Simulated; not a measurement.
Input of the run:

```
crystal:
  lattice:
    - [3.1716711652, 0.0, 0.0]
    - [0.0, 3.1716711652, 0.0]
    - [0.0, 0.0, 8.1768074298]
  atoms:
    - { symbol: Lu, position: [0.0, 0.0, 0.5] }
    - { symbol: Pd, position: [0.5, 0.5, 0.229894956], spin: 0.13 }
    - { symbol: Pd, position: [0.5, 0.5, 0.770105044], spin: 0.13 }
    - { symbol: O, position: [0.5, 0.5, 0.0], spin: 0.39 }
    - { symbol: O, position: [0.5, 0.5, 0.5] }
basis:
  ecutwfc: 420
kpoints:
  mp_grid: { grid: [12, 12, 6] }
  band_path:
    path:
      - [[0.0, 0.0, 0.0], [0.0, 0.5, 0.0], [0.5, 0.5, 0.0], [0.0, 0.0, 0.0], [0.0, 0.0, 0.5], [0.0, 0.5, 0.5], [0.5, 0.5, 0.5], [0.0, 0.0, 0.5]]
      - [[0.0, 0.5, 0.0], [0.0, 0.5, 0.5]]
      - [[0.5, 0.5, 0.0], [0.5, 0.5, 0.5]]
    npoints: 14
hamiltonian:
  xc: pbe
scf:
  occupations: { method: gaussian, width: 0.1 }
  n_extra_bands: 12
output:
  forces: true
  stress: true
  eigenvalues: true
  populations: true
  dos: { projected: true, de: 0.02, nscf_kmesh: { grid: [15, 15, 8] } }
  bader: true
  write_density: true
  write_potential: true
  elf: true
  volumetric_format: npy
magnetization:
  spin_polarized: true
checkpoint:
  read: start.run
  write: ck
  compress: false
  write_wavefunctions: false
  write_every: 100000
```

Command:
```bash
dft run input.yaml --threads 1 --pin off --max-ram 2560MiB --backend cpu --events-out ev --progress --plain --runs-dir out
```

Predict the main features of the band structure and density of states. The path is Γ–X–M–Γ–Z–R–A–Z|X–R|M–A.

A metal: bands cross the Fermi level along this path. At M the nearest levels lie 0.41 eV below and 1.21 eV above the Fermi level. The density of states at the Fermi level is about 2.9 per eV and cell (mean within 0.25 eV), or 0.58 per atom. By projected weight, the states within 0.3 eV of the Fermi level are Pd 4d (45 %) and O 2p (40 %).

The structure is an invented one, so it need not be a known or stable phase. Spin-orbit coupling is left out, which matters for Lu.

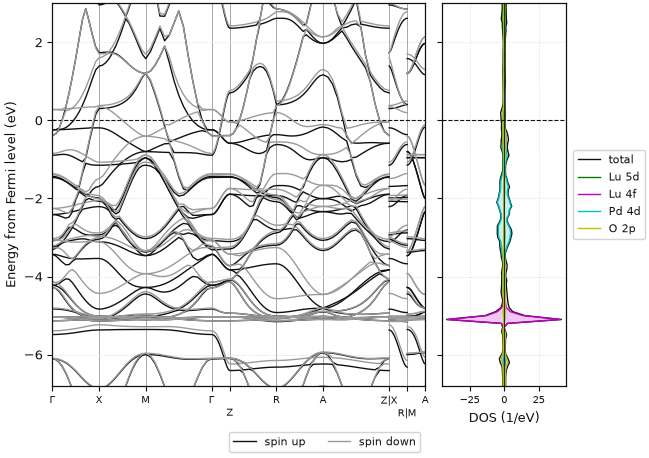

Band structure and density of states. Energies are counted from the Fermi level. The partial curves are projected on Löwdin-orthogonalised atomic shells. Spin-down states are drawn negative.

Timing: the run behind this (5 atoms in its input, 3 SCF iterations) needed 2.4 min (wall time) on one thread of Arm Neoverse V2, with a peak memory of 0.82 GiB. The host was shared, and the program was a development build.
